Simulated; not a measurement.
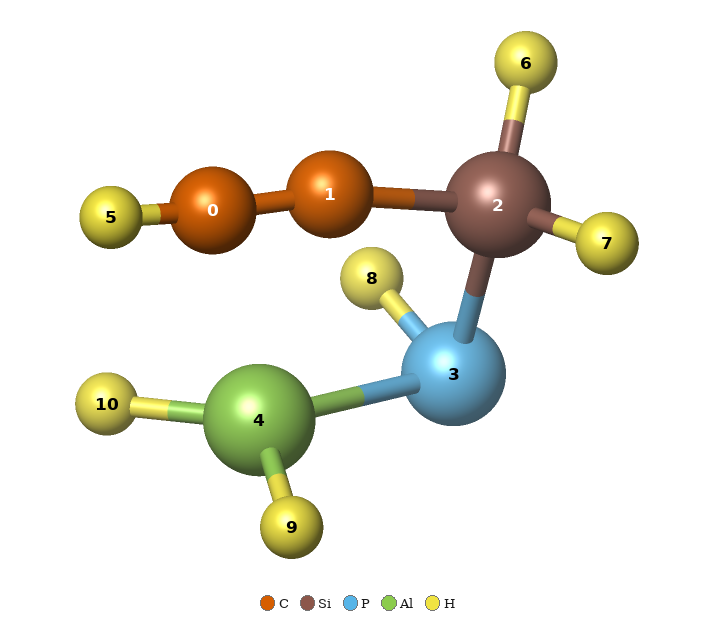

The structure as it stands in the input. Atoms are numbered from 0, in the order of the input.

Input:

```yaml
crystal:
  periodic: [false, false, false]
  atoms:
    - {symbol: C, position_ang: [0.504667, 1.373979, 1.238123]}
    - {symbol: C, position_ang: [-0.254207, 0.436352, 1.084032]}
    - {symbol: Si, position_ang: [-1.214373, -1.035782, 0.475514]}
    - {symbol: P, position_ang: [-0.189184, -1.521481, -1.432949]}
    - {symbol: Al, position_ang: [0.743604, 0.660204, -1.140546]}
    - {symbol: H, position_ang: [1.141373, 2.204950, 1.450368]}
    - {symbol: H, position_ang: [-1.159128, -2.067667, 1.538872]}
    - {symbol: H, position_ang: [-2.607139, -0.563479, 0.289070]}
    - {symbol: H, position_ang: [0.884490, -2.119980, -0.711244]}
    - {symbol: H, position_ang: [-0.106865, 1.836136, -1.780968]}
    - {symbol: H, position_ang: [2.322161, 0.739768, -0.989670]}
basis:
  gaussian: {orbitals: def2-SVP}
magnetization: {spin_polarized: true, initial_magnetization: 0}
hamiltonian: {xc: {name: revPBE}, dispersion: d3bj}
md: {timestep: 1 fs, n_steps: 30, ensemble: nvt_nose_hoover, temperature: 1500, initial_velocities: maxwell_boltzmann, seed: 184}
```

Command:

```sh
dft run in.yaml --threads 4 --pin off --events-out ev --progress --plain --max-ram 10444MiB
```

Result (its end):

```
mean field -25918.06414882 eV, -952.4712895743 hartree, gradient 1.7e-5 eV, S^2 0.000000; 1 other end points of the search recorded, 0 dependent functions left out
the calculation of the forces begins
reference -25918.06420240 eV, -952.4712915432 hartree; 30, 30 occupied and 82, 82 virtual orbitals, 1260 factors
md step    30: t =    30.00 fs  T =   645.9 K  F+E_penalty+E_count = -25918.82419198 eV  E_kin = 0.751361 eV  conserved = -25918.10044962 eV  (34 SCF iters, 3 dispersion substeps)
Total energy: -25918.82424555 eV, -952.4992226141 hartree
Atom 0 at     0.594567     1.398455     0.923279 Å, force    -3.061591    -2.473575     0.922605 eV/Å
Atom 1 at    -0.282764     0.408850     0.941612 Å, force     2.446100     2.780048     0.642188 eV/Å
Atom 2 at    -1.293108    -1.183192     0.544551 Å, force    -1.164937     1.803208    -0.882609 eV/Å
Atom 3 at    -0.225671    -1.534278    -1.448689 Å, force    -0.310836     0.728226     0.608389 eV/Å
Atom 4 at     0.826540     0.821143    -0.984236 Å, force     1.034846    -0.179532    -2.930852 eV/Å
Atom 5 at     1.111981     2.359237     1.091295 Å, force    -0.251129    -0.459361     0.267053 eV/Å
Atom 6 at    -1.131746    -2.131023     1.680604 Å, force    -0.025170    -0.143104     0.132703 eV/Å
Atom 7 at    -2.819564    -0.570704     0.409204 Å, force     1.594561    -0.827167     0.240870 eV/Å
Atom 8 at     0.781289    -2.031128    -0.559054 Å, force     0.438787    -0.211884    -0.049635 eV/Å
Atom 9 at     0.431329     2.208057    -2.023124 Å, force     0.036069    -1.200191     0.959709 eV/Å
Atom 10 at     2.465556     0.423814    -0.977768 Å, force    -0.736699     0.183333     0.089579 eV/Å
Dipole moment:    -0.218452    -0.035903     0.658843 e Å
```

Self-consistency was reached.

The run behind this (11 atoms in its input) took 65 s on 4 threads of Arm Neoverse V1. The host was shared, and the program was a development build.
